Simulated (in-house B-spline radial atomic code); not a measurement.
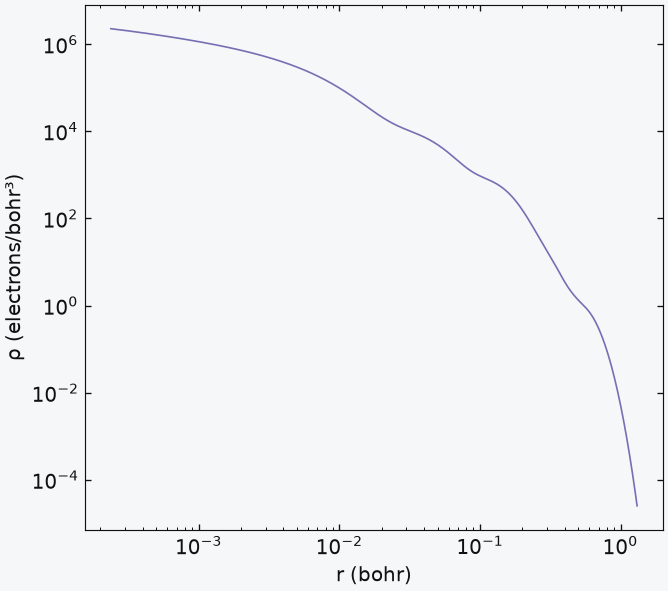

The Po⁵³⁺ ion in the configuration [Ar] 3d10 4s2 5s1. The calculation used an in-house B-spline radial code at this level: Dirac-Hartree-Fock, average of configuration, Fermi nucleus, basis-set limit.

The plot shows the electron density ρ(r) on a logarithmic scale.

> What does the plot show?

The density falls from 2.3×10⁶ electrons/bohr³ at the inner end (r = 0.00024 bohr) to 0.001 at r = 1.10 bohr, a common measure of the size of an atom or ion. The highest occupied orbital, 5s (⟨r⟩ = 0.547 bohr, −2023 eV), is also the most diffuse and sets the fall-off far out: over the last part drawn ln ρ falls by 17 per bohr, against 2√(−2ε) = 24 for the pure exponential. The steps in the slope mark the shells; the radial density has its minima at 0.021 and 0.089 bohr.

Run time: the calculation behind this took 0.36 s of wall time on one thread (processor not recorded).
